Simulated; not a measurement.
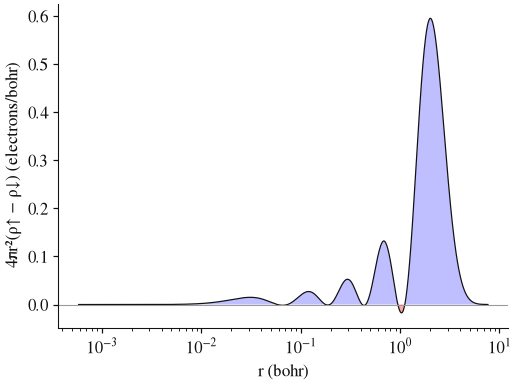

The radon ion Rn⁺; electrons: [Xe] 4f14 5d10 6s2 6p5 (high spin). Method: scalar-relativistic Kohn-Sham, BLYP, spin-polarised, spherical densities, finite nucleus; computed with the in-house radial solver.

```
Z 86
configuration [Hg] 6p5
relativity scalar-relativistic
functional b88,lyp
spin polarised
nucleus finite rms 5.6915 fm
c 137.035999084
```

The plot shows the radial spin density.

### Read the plot.

The curve integrates to 1 unpaired electron, held by 6p (+1). Its largest value, 0.595 electrons/bohr, lies near r = 2.0 bohr. Regions of the opposite sign are negligible.

Time and hardware: the run behind this took 0.32 s (wall time) on one thread (processor not recorded).
